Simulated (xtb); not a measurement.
CuH$_{2}$O$_{2}$F$_{2}$ (charge −2): energy and gradient calculation

CuH$_{2}$O$_{2}$F$_{2}$, charge −2, multiplicity 2, computed with GFN-FF (xtb 6.7.1).

A bond length was changed on purpose from its optimised value.

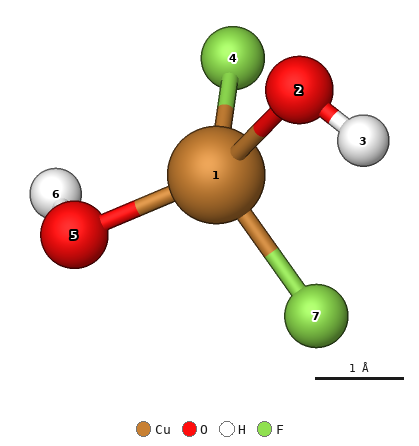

**Figure 1.** The input geometry (ball-and-stick view, seen at a tilt; atoms are numbered from 1 in the order of the input). Sticks mark near contacts. Bond lengths as drawn: Cu–F 1.97 Å, Cu–O 1.83 to 2.11 Å and H–O 0.96 Å.

## The input (in.coord)
```
$coord angs
    -0.2595710    -0.0275490     0.0135010  Cu
     1.8156800     0.1546800     0.3310500  O
     2.2109400    -0.5331000    -0.2127700  H
    -0.7066110     1.7362110    -0.7411790  F
    -1.8364910    -0.3090690     0.9036310  O
    -2.3834910     0.4515310     0.6870210  H
    -0.1938510    -1.5915590    -1.1883490  F
$end
```

Hardware: 1 thread of Intel Xeon @ 2.50GHz (Skylake/Cascade Lake), 128 GiB of memory available, shared host.

Run as:
```bash
xtb in.coord --grad --chrg -2 -u 1 --gff | tee out.txt
```

## What the program printed
```
* xtb version 6.7.1
   ID    Z sym.   atoms
    1   29 Cu     1
    2    8 O      2, 5
    3    1 H      3, 6
    4    9 F      4, 7

           -------------------------------------------------
          |                Calculation Setup                |
           -------------------------------------------------

          program call               : xtb in.coord --grad --chrg -2 -u 1 --gff
          coordinate file            : in.coord
          omp threads                :                     1

molecular fragmentation (1/2 indicates fragments):
1111112
# atoms in fragment 1/2:     6     1
 fragment masses (1/2) :      116.56       19.00
CMA distance (Bohr)    :   4.200
constraining FC (au)   :  0.0500

          ==================== Thresholds ====================
          CN  :   150.00000
          rep :   500.00000
          disp:  2500.00000
          HB1 :   250.00000
          HB2 :   450.00000

          Pauling EN used:
          Z : 1  EN :  2.20
          Z : 8  EN :  3.44
          Z : 9  EN :  3.98
          Z :29  EN :  1.90
          electric field strengths (au): 0.000

           -------------------------------------------------
          |           Force Field Initialization            |
           -------------------------------------------------

          distances ...
          ----------------------------------------
          generating topology and atomic info file ...
          pair mat ...
          computing topology distances matrix with Floyd-Warshall algo ...
          making topology EEQ charges ...
          #fragments for EEQ constrain: 1
          ----------------------------------------
          generating topology and atomic info file ...
          pair mat ...
          computing topology distances matrix with Floyd-Warshall algo ...
          making topology EEQ charges ...
          #fragments for EEQ constrain: 1
          rings ...
          # BATM   14
          # H in HB   2

  atom   neighbors  erfCN metchar sp-hybrid imet pi  qest     coordinates
    1  Cu      4    3.05   0.24         3    2    0   0.358   -0.490518   -0.052060    0.025513
    2  O       2    1.60   0.00         3    0    0  -0.563    3.431138    0.292303    0.625594
    3  H       1    0.97   0.00         0    0    0   0.050    4.178071   -1.007413   -0.402077
    4  F       1    0.85   0.00         0    0    0  -0.667   -1.335301    3.280963   -1.400625
    5  O       2    1.88   0.00         3    0    0  -0.563   -3.470465   -0.584056    1.707615
    6  H       1    0.98   0.00         0    0    0   0.050   -4.504145    0.853270    1.298282
    7  F       1    0.85   0.00         0    0    0  -0.667   -0.366325   -3.007611   -2.245654

          #atoms :   7
          #bonds :   6
          #angl  :   8
          #tors  :   6
          #nmol  :   1
          #optfrag :   1
           -------------------------------------------------
          |                   G F N - F F                   |
          |          A general generic force-field          |
          |                  Version 1.0.3                  |
           -------------------------------------------------
          Number of HB bonds (bound hydrogen)     36
          Number of HB bonds (unbound hydrogen)   36
          Number of XB bonds                      0

 E+G (total)                   0 d,  0 h,  0 min,  0.000 sec
 distance/D3 list               ...        0 min,  0.000 sec (  0.907%)
 non bonded repulsion           ...        0 min,  0.000 sec ( 14.796%)
 dCN                            ...        0 min,  0.000 sec (  4.608%)
 EEQ energy and q               ...        0 min,  0.000 sec (  9.799%)
 D3                             ...        0 min,  0.000 sec (  9.289%)
 EEQ gradient                   ...        0 min,  0.000 sec (  7.864%)
 bonds                          ...        0 min,  0.000 sec (  8.249%)
 bend and torsion               ...        0 min,  0.000 sec ( 10.233%)
 bonded ATM                     ...        0 min,  0.000 sec (  3.519%)
 HB/XB (incl list setup)        ...        0 min,  0.000 sec ( 22.929%)

         :::::::::::::::::::::::::::::::::::::::::::::::::::::
         ::                     SUMMARY                     ::
         :::::::::::::::::::::::::::::::::::::::::::::::::::::
         :: total energy              -2.687730694894 Eh    ::
         :: gradient norm              0.068477768985 Eh/a0 ::
         ::.................................................::
         :: bond energy               -0.515045509181 Eh    ::
         :: angle energy               0.001676918941 Eh    ::
         :: torsion energy             0.000456214936 Eh    ::
         :: repulsion energy           0.033260002037 Eh    ::
         :: electrostat energy        -2.205367813850 Eh    ::
         :: dispersion energy         -0.002242849655 Eh    ::
         :: HB energy                 -0.000000392668 Eh    ::
         :: XB energy                  0.000000000000 Eh    ::
         :: bonded atm energy         -0.000467265454 Eh    ::
         :: external energy            0.000000000000 Eh    ::
         :: add. restraining           0.000000000000 Eh    ::
         :: total charge              -2.000000000000 e     ::
         :::::::::::::::::::::::::::::::::::::::::::::::::::::

           -------------------------------------------------
          |                Property Printout                |
           -------------------------------------------------

molecular dipole:
                 x           y           z       tot (Debye)
 q only:        0.700       0.008       0.448       2.113

           -------------------------------------------------
          | TOTAL ENERGY               -2.687730694894 Eh   |
          | GRADIENT NORM               0.068477768985 Eh/α |
           -------------------------------------------------
########################################################################
[WARNING] Runtime exception occurred
-1- gfnff_setup: Could not read topology file.
########################################################################

------------------------------------------------------------------------
------------------------------------------------------------------------
 total:
 *  cpu-time:     0 d,  0 h,  0 min,  0.005 sec
 * ratio c/w:     1.000 speedup
 SCF:
 *  cpu-time:     0 d,  0 h,  0 min,  0.001 sec
 * ratio c/w:     0.998 speedup
```

## Standard error
```
normal termination of xtb
```

## Summary

| quantity | value |
| --- | --- |
| outcome | converged |
| total energy | −2.687731 hartree |
| dispersion energy | −0.002243 hartree |
| largest force | 2.114 eV/Å |
| peak memory | 0.071 GiB |
